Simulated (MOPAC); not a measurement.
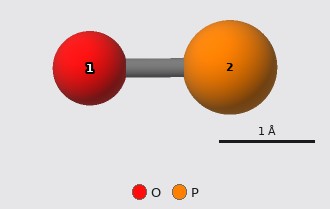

Figure 1. The input geometry (ball-and-stick view, seen at a tilt; atoms are numbered from 1 in the order of the input). Bond lengths as drawn: O–P 1.48 Å.

# Single-point calculation, with input and output: PO (charge +1)

- system: PO (Phosphorus monoxide), charge +1
- method: RM1, RHF (MOPAC 23.2.5)

The geometry was optimised with RM1.

## Output
```
MOPAC v23.2.5
RM1 CALCULATION RESULTS

 *  RM1        - The RM1 Hamiltonian to be used
 *
 *
 *
 *                 CHARGE ON SYSTEM = +1
 *
 *
 *
 *  1SCF       - DO 1 SCF AND THEN STOP
 *  THREADS=1  - MULTI-THREADING NOT USED
 *  AUX        - OUTPUT AUXILIARY INFORMATION
 *  DISP       - PRINT DISPERSION AND HYDROGEN BOND ENERGIES
RM1 1SCF CHARGE=1 DISP AUX(PRECISION=6) THREADS=1
 OP, RM1

   ATOM   CHEMICAL          X               Y               Z
  NUMBER   SYMBOL      (ANGSTROMS)     (ANGSTROMS)     (ANGSTROMS)

     1       O         -0.00170600  *  -0.00157100  *  -0.00258000  *
     2       P         -0.00200800  *  -0.00191300  *   1.47299200  *

          CARTESIAN COORDINATES

    NO.       ATOM           X           Y           Z

     1         O         -0.0017     -0.0016     -0.0026
     2         P         -0.0020     -0.0019      1.4730

           Empirical Formula: O P  =     2 atoms

      MOLECULAR POINT GROUP   :   C*v

      RHF CALCULATION, NO. OF DOUBLY OCCUPIED LEVELS = 5

 -------------------------------------------------------------------------------
 RM1 1SCF CHARGE=1 DISP AUX(PRECISION=6) THREADS=1
 OP, RM1

     1SCF WAS SPECIFIED, SO BFGS WAS NOT USED
     SCF FIELD WAS ACHIEVED

                              RM1 CALCULATION

          FINAL HEAT OF FORMATION =        173.79036 KCAL/MOL =     727.13885 KJ/MOL

          TOTAL ENERGY            =      -9997.75334 KCAL/MOL = ELECTRONIC ENERGY + CORE-CORE REPULSION
          ENERGY OF ATOMS         =      10171.54369 KCAL/MOL
                              SUM =        173.79036 KCAL/MOL
          DISPERSION ENERGY       =          0.00000 KCAL/MOL
                              SUM =        173.79036 KCAL/MOL = FINAL HEAT OF FORMATION

          TOTAL ENERGY            =       -433.54362 EV
          ELECTRONIC ENERGY       =       -671.59960 EV
          CORE-CORE REPULSION     =        238.05598 EV
          COSMO AREA              =         65.12 SQUARE ANGSTROMS
          COSMO VOLUME            =         47.86 CUBIC ANGSTROMS

          IONIZATION POTENTIAL    =         18.260768 EV
          HOMO LUMO ENERGIES (EV) =        -18.261 -8.312
          NO. OF FILLED LEVELS    =          5
          MOLECULAR WEIGHT        =         46.9732         POINT GROUP:  C*v

          MOLECULAR DIMENSIONS (Angstroms)

            Atom       Atom       Distance
            P     2    O     1     1.47557
            P     2    O     1     0.00000
            P     2    O     1     0.00000

          SCF CALCULATIONS        =          1

          WALL-CLOCK TIME         =      0.016 SECONDS
          COMPUTATION TIME        =      0.009 SECONDS

   ATOM   CHEMICAL          X               Y               Z
  NUMBER   SYMBOL      (ANGSTROMS)     (ANGSTROMS)     (ANGSTROMS)

     1       O         -0.00170600  *  -0.00157100  *  -0.00258000  *
     2       P         -0.00200800  *  -0.00191300  *   1.47299200  *

                             CARTESIAN COORDINATES

   1    O       -0.001706000    -0.001571000    -0.002580000
   2    P       -0.002008000    -0.001913000     1.472992000

           Empirical Formula: O P  =     2 atoms

      MOLECULAR POINT GROUP   :   C*v

                  EIGENVALUES
 -42.04324 -24.41967 -21.16446 -21.16446 -18.26077  -8.31249  -8.31249  -4.80136

              NET ATOMIC CHARGES AND DIPOLE CONTRIBUTIONS

  ATOM NO.   TYPE          CHARGE      No. of ELECS.   s-Pop       p-Pop
    1          O          -0.312241        6.3122     1.93838     4.37386
    2          P           1.312241        3.6878     1.84764     1.84012
 DIPOLE           X         Y         Z       TOTAL
 POINT-CHG.    -0.001    -0.001     4.627     4.627
 HYBRID         0.000     0.000    -1.629     1.629
 SUM           -0.001    -0.001     2.998     2.998

          ATOMIC ORBITAL ELECTRON POPULATIONS

     Atom    s        px        py        pz
    1  O   1.93838   1.51631   1.51631   1.34125
    2  P   1.84764   0.48369   0.48369   0.87273

 *                    *
 * JOB ENDED NORMALLY *
 *                    *

 TOTAL JOB TIME:             0.02 SECONDS

 == MOPAC DONE ==
```

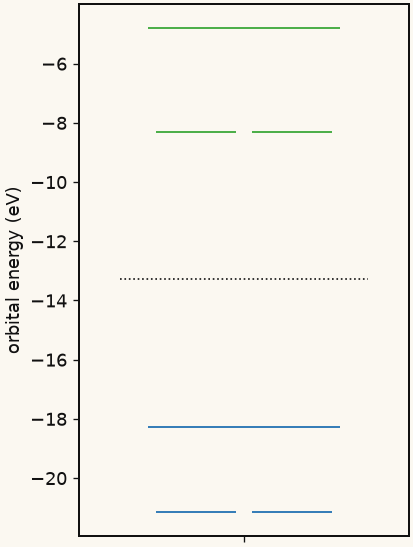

Figure 2. Orbital energies near the frontier; the dotted line parts filled from empty levels, and levels within 0.02 eV of each other stand side by side. Highest filled −18.26 eV, lowest empty −8.31 eV, 9.95 eV apart.

This output came from the following input.

## The input (mol.mop)
```
RM1 1SCF CHARGE=1 DISP AUX(PRECISION=6) THREADS=1
OP, RM1

O     -0.001706 +1    -0.001571 +1    -0.002580 +1
P     -0.002008 +1    -0.001913 +1     1.472992 +1
```

Launch command:
```bash
mopac mol.mop
```

## Key numbers

- outcome: converged
- total energy: −15.932434 hartree
- dispersion energy: 0.000000 hartree
- heat of formation: 173.79 kcal/mol
- basis functions: 8
- HOMO: −18.26 eV
- LUMO: −8.31 eV
- hardware: 1 thread of Arm Neoverse N1, 98 GiB of memory available, shared host
- peak memory: 0.071 GiB

MOPAC's energies along a path are heats of formation.
